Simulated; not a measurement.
**SiO: single-point calculation**

- system: SiO (slab, 8 atoms in the cell)
- method: DFT, PBE, dispersion d3bj, plane waves, PAW, PAW set soft_1, no spin polarisation

Figures and captions count atoms from 1; the log counts them from 0 in places.

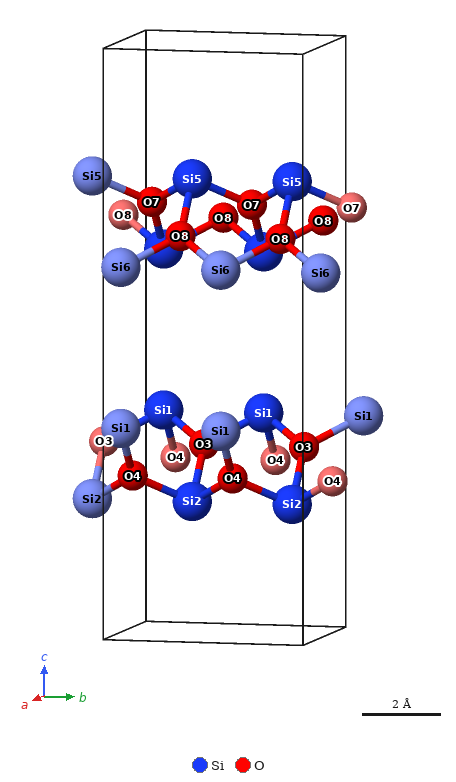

*The input geometry (ball-and-stick view of the 1 × 2 repeat of the cell, with the vacuum cut short, seen slightly off an axis; neighbours outside the cell are drawn fainter; atoms are numbered from 1 in the order of the input).*

### Input
```yaml
crystal:
  lattice:
    - [4.434821869, 0.0, 0.0]
    - [0.0, 2.6747403133, 0.0]
    - [0.0, 0.0, 21.7143829628]
  atoms:
    - { symbol: Si, position: [0.1679831653, 0.25, 0.3042771923] }
    - { symbol: Si, position: [0.6679831653, 0.75, 0.207235914] }
    - { symbol: O, position: [0.3920168347, 0.75, 0.2699174903] }
    - { symbol: O, position: [-0.1079831653, 0.25, 0.241595616] }
    - { symbol: Si, position: [0.6679831653, 0.75, 0.5947386571] }
    - { symbol: Si, position: [0.1679831653, 0.25, 0.4976973787] }
    - { symbol: O, position: [0.4439494959, 0.25, 0.5603789551] }
    - { symbol: O, position: [0.9439494959, 0.75, 0.5320570808] }
kpoints:
  mp_grid: { grid: [2, 3, 1] }
hamiltonian:
  xc: pbe
  pseudopotentials: { kind: paw, paw: { folder: soft_1 } }
  dispersion: d3bj
scf:
  occupations: { method: gaussian, width: 0.05 }
output:
  forces: true
  eigenvalues: true
efield:
  axis: 3
  dipole_correction: true
  ramp_width: 0.04
```

Launch command:
```bash
dft run input.yaml --threads 1 --pin off --max-ram 3072MiB --backend cpu --events-out ev --progress --plain --runs-dir out
```

### The program's output
```
Engine: dft, aarch64-unknown-linux-gnu
Pseudopotentials: kind: paw
Pseudopotential: Si, paw, valence charge 4, recommended cutoff 420 eV (normal), [file]
Pseudopotential: O, paw, valence charge 6, recommended cutoff 420 eV (normal), [file]
Functional definition: PBE
  parameter kappa = 0.804
  parameter beta = 0.06672455060314922
  exchange = pbe_x(kappa = kappa, mu = beta*pi^2/3)
  correlation = pbe_c(beta = beta)
Crystal: 8 atoms, lattice volume = 257.576 Å³
Basis set: ecut = 420 eV, 5095 PW (Γ), exchange–correlation on 60×36×300 points (8 copies of the dense FFT grid, shifted against one another)
Bands: 28, of which v1, the nominal top of the filled ones, is band 20 counted from 1 (19 counted from 0)
Symmetry: 2 space group operations
k-points: 4 of 6
Non-local potential: Si, projectors of the file, l = 0: 2, l = 1: 2, l = 2: 1
Non-local potential: O, projectors of the file, l = 0: 2, l = 1: 2, l = 2: 1
PAW form: soft (Blöchl's): semilocal exchange-correlation on the pseudo side does not see the compensation charge
PAW one-centre angular grid: Si, 110 points (default); XC on 64 Gauss nodes
PAW one-centre angular grid: O, 110 points (default); XC on 64 Gauss nodes
Initial density: superposition of atomic densities (neutral atoms: chi_scale 0, normalization atom)
Initial wavefunctions: pseudopotential atomic-orbital guess
Functional: x = pbe(κ = 0.804, μ = 0.2195149727645171), c = pbe(β = 0.06672455060314922)
SCF iter   1: F=—  HF=-4819.928885 eV  |F-HF|=—  |Δ(HF+E_count)|=         —  Δρ=8.75e-2  dr2=1.83e1  ethr=3.10e-3  p=0.000 e·Å  D=4.16e-7 V/Å  ΔV_dip=-0.00 eV  dr2_dipole=1.03e-6  V_vac-E_F(+/−)=5.52/5.52 eV  ⟨swp⟩=9.0  Hψ=672  notcnv=0
efield: sawtooth ramp at fractional position 0.8810 (placed from the atoms, in the widest stretch of the axis that holds none; the zero of the levels goes with the place), width 0.0400; the density the first Hamiltonian is built on has a dipole p = 0.000 e·Å; the dipole correction subtracts the counter field D = 4.16e-7 V/Å, which shifts the + side's vacuum level by -0.00 eV against the − side's; the planar-averaged density in the ramp window peaks in size at 2.1e-6 e/Å³
preconditioner: auto → Resta (q_TF=auto, 2.000 Å⁻¹)  ε∞=2.4  [insulator: Δε(μ)=2.911 eV  Ē_g=11.174 eV  σ=0.050 eV  W_gap=1.00  n_scr=30 (ndim 8)  ℏωp=13.1 eV  f_vac=0.454  D(μ)=0.00/eV (n_scr^D=0)  ε∞_Penn≈2.4  vacuum switching on, ρ_ref=9.1e-3 e/Å³]
SCF iter   2: F=—  HF=-4815.368773 eV  |F-HF|=—  |Δ(HF+E_count)|=    4.56e0  Δρ=3.77e-2  dr2=1.85e0  ethr=3.10e-3  p=0.000 e·Å  D=3.00e-4 V/Å  ΔV_dip=-0.01 eV  dr2_dipole=1.10e-6  V_vac-E_F(+/−)=4.39/4.39 eV  ⟨swp⟩=4.0  Hψ=330  notcnv=0  defer=16
SCF iter   3: F=—  HF=-4815.004792 eV  |F-HF|=—  |Δ(HF+E_count)|=   3.64e-1  Δρ=1.36e-2  dr2=3.08e-1  ethr=3.10e-3  p=0.000 e·Å  D=6.61e-5 V/Å  ΔV_dip=-0.00 eV  dr2_dipole=3.41e-8  V_vac-E_F(+/−)=4.60/4.61 eV  ⟨swp⟩=2.5  Hψ=218  notcnv=0  defer=16
SCF iter   4: F=—  HF=-4814.983752 eV  |F-HF|=—  |Δ(HF+E_count)|=   2.10e-2  Δρ=1.25e-3  dr2=5.64e-3  ethr=7.70e-4  p=-0.000 e·Å  D=-2.25e-5 V/Å  ΔV_dip=0.00 eV  dr2_dipole=8.70e-10  V_vac-E_F(+/−)=4.40/4.40 eV  ⟨swp⟩=2.8  Hψ=176  notcnv=0  defer=16
SCF iter   5: F=—  HF=-4814.984365 eV  |F-HF|=—  |Δ(HF+E_count)|=   6.13e-4  Δρ=3.93e-4  dr2=3.57e-4  ethr=1.41e-5  p=-0.000 e·Å  D=-8.32e-6 V/Å  ΔV_dip=0.00 eV  dr2_dipole=8.14e-10  V_vac-E_F(+/−)=4.41/4.41 eV  ⟨swp⟩=2.0  Hψ=156  notcnv=0  defer=16
SCF iter   6: F=—  HF=-4814.984705 eV  |F-HF|=—  |Δ(HF+E_count)|=   3.40e-4  Δρ=1.08e-4  dr2=3.92e-5  ethr=8.93e-7  p=0.000 e·Å  D=5.58e-6 V/Å  ΔV_dip=-0.00 eV  dr2_dipole=2.05e-9  V_vac-E_F(+/−)=4.40/4.40 eV  ⟨swp⟩=2.0  Hψ=176  notcnv=0  defer=16
SCF iter   7: F=—  HF=-4814.984896 eV  |F-HF|=—  |Δ(HF+E_count)|=   1.91e-4  Δρ=5.67e-5  dr2=8.20e-6  ethr=9.81e-8  p=-0.000 e·Å  D=-5.42e-6 V/Å  ΔV_dip=0.00 eV  dr2_dipole=7.93e-10  V_vac-E_F(+/−)=4.40/4.40 eV  ⟨swp⟩=2.0  Hψ=176  notcnv=0  defer=16
SCF iter   8: F=—  HF=-4814.984894 eV  |F-HF|=—  |Δ(HF+E_count)|=   1.29e-6  Δρ=1.95e-5  dr2=9.55e-7  ethr=2.05e-8  p=0.000 e·Å  D=8.73e-7 V/Å  ΔV_dip=-0.00 eV  dr2_dipole=2.94e-11  V_vac-E_F(+/−)=4.40/4.40 eV  ⟨swp⟩=2.0  Hψ=158  notcnv=0  defer=16
SCF iter   9: F=—  HF=-4814.984894 eV  |F-HF|=—  |Δ(HF+E_count)|=   8.47e-8  Δρ=1.00e-5  dr2=3.41e-7  ethr=2.39e-9  p=0.000 e·Å  D=3.84e-8 V/Å  ΔV_dip=-0.00 eV  dr2_dipole=4.12e-12  V_vac-E_F(+/−)=4.40/4.40 eV  ⟨swp⟩=2.2  Hψ=189  notcnv=0  defer=16
SCF iter  10: F=-4814.984894 eV  HF=-4814.984894 eV  |F-HF|=7.74e-9  |Δ(HF+E_count)|=   4.71e-8  Δρ=1.81e-6  dr2=8.30e-9  ethr=2.50e-10  p=0.000 e·Å  D=2.88e-7 V/Å  ΔV_dip=-0.00 eV  dr2_dipole=1.84e-13  V_vac-E_F(+/−)=4.40/4.40 eV  ⟨swp⟩=15.5  Hψ=810  notcnv=0
SCF 1 converged in 10 iterations: F = -4814.984894 eV  dr2 = 8.30e-9
  greatest PAW one-centre occupation: 0.864 electrons in one spin orbital (limit 2), on the O atom at site 3 (counted from 0), in its partial waves of l = 0
```

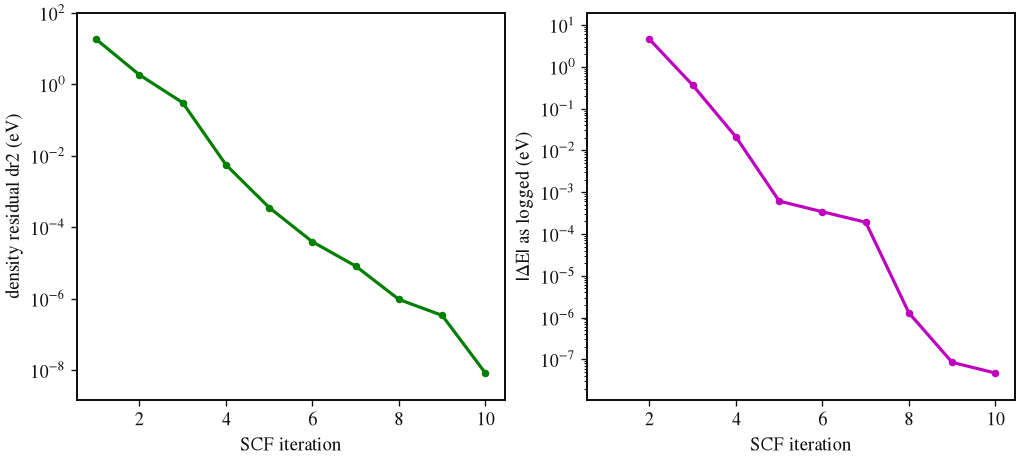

*Convergence of the self-consistent field: density residual dr2 and size of the energy change against the SCF iteration.*

The residual falls at every step.

```
SCF converged after 10 iterations
Free energy (F): -4814.984894 eV
Harris-Foulkes:  -4814.984894 eV  (|F-HF|=7.74e-9)
Internal energy: -4814.984894 eV  (E = F + TS)
E sigma→0 (E₀):  -4814.984894 eV
Fermi energy:    0.789307 eV
Dipole field:    D = 0.000001 V/Å  (p = 0.000001 e·Å, saw-weighted, corrected)
Work function:   Φ+ = 4.3997 eV   Φ− = 4.3997 eV
Levels:          The Fermi level and band energies are counted from a zero that moves with the ramp; work functions are not
--- Per-component energies (eV) ---
  E_band       = -358.256990
  E_kinetic    = 843.575675
  E_local      = -13333.491500  (includes V_loc(G=0)·N_el)
  E_nonlocal   = 297.361688
  E_hartree    = 6284.257562
  E_xc         = -511.530302
  E_vxc        = -555.278724  (∫ρ·V_xc dr)
  E_paw        = -2695.672296  (= ΣΔE_a)
  E_vpaw       = -178.946423  (= ΣTr[D̂ρ^β])
  E_aug_tail   = 0.003283  (compensation charges beyond the density's cutoff)
  E_efield     = 0.000000  (sawtooth field / dipole correction)
  E_vefield    = 0.000000  (∫n·V_field dr)
  E_ewald      = 4301.566072
  E_disp       = -1.055076  (pairwise vdW)
  E_smearing   = -0.000000  (= −TS)
  E_closure    = 0.000000  (closes the sum)
  Σ components = -4814.984894   (vs F -4814.984894, Δ=0.00e0)
--- Forces (eV/Å), atoms counted from 1 ---
  atom   1  Si    -0.09769610     0.00000000     0.09310804
  atom   2  Si    -0.04404876     0.00000000    -0.07871033
  atom   3  O      0.06765385     0.00000000     0.01917908
  atom   4  O      0.04510616     0.00000000    -0.00997747
  atom   5  Si     0.04404250     0.00000000     0.07870203
  atom   6  Si     0.09768828     0.00000000    -0.09309670
  atom   7  O     -0.04510015     0.00000000     0.00998966
  atom   8  O     -0.06764632     0.00000000    -0.01919448
  max |Σ_I F_I| component: 5.38e-7 eV/Å
--- Band table (eV) ---
  k-point 0: bands = ["-22.4289", "-22.4286", "-20.6381", "-20.6379", "-11.6619", "-11.6500", "-7.7170", "-7.6980", "-7.0218", "-6.9827", "-5.6955", "-5.6953", "-4.9648", "-4.8135", "-4.5270", "-4.5269", "-3.5920", "-3.4596", "-1.7037", "-1.2041", "2.3152", "2.3508", "3.3023", "3.9606", "4.8086", "4.8538", "5.0263", "5.4570"]
  k-point 1: bands = ["-21.4172", "-21.4170", "-20.3728", "-20.3727", "-10.4793", "-10.4712", "-8.5308", "-8.5303", "-8.4121", "-8.4087", "-7.6329", "-7.6258", "-5.7284", "-5.7091", "-4.3012", "-4.2998", "-2.2826", "-1.9818", "-0.8618", "-0.4934", "2.1463", "2.2641", "3.6770", "3.8551", "4.8263", "4.8596", "5.7918", "6.1879"]
  k-point 2: bands = ["-21.6432", "-21.6428", "-21.6307", "-21.6307", "-9.9864", "-9.9634", "-9.9610", "-9.9526", "-5.4453", "-5.4211", "-5.4185", "-5.4185", "-5.1535", "-5.1534", "-5.1404", "-5.1404", "-3.1128", "-2.7938", "-2.7783", "-2.4951", "2.0713", "2.3821", "2.5195", "2.8177", "5.2948", "5.4401", "5.5436", "6.4926"]
  k-point 3: bands = ["-20.9178", "-20.9177", "-20.9052", "-20.9052", "-10.0957", "-10.0891", "-10.0885", "-10.0869", "-7.5527", "-7.5492", "-7.5472", "-7.5423", "-4.6058", "-4.6053", "-4.5989", "-4.5926", "-1.7784", "-1.4871", "-1.4871", "-1.2396", "2.8118", "2.8860", "2.9014", "2.9903", "4.1866", "4.3904", "4.5341", "4.7567"]
```

### Summary

- outcome: converged
- electrons treated: 40
- free energy: −4814.9849 eV
- Fermi energy: 0.789 eV
- gap on the k-point mesh: 2.56 eV
- largest force (length of the vector): 0.135 eV/Å
- hardware: 1 thread of Arm Neoverse V2, 24 GiB of memory available, shared host
- wall time: 4 s
- peak memory: 0.34 GiB

### Remarks

Settings chosen away from the usual ones: kpoints.mp_grid.grid set to [2, 3, 1] (from [6, 10, 1]); basis.ecutwfc removed. These settings are looser than, or depart from, a standard set-up, so the numbers are not reference values for this system.
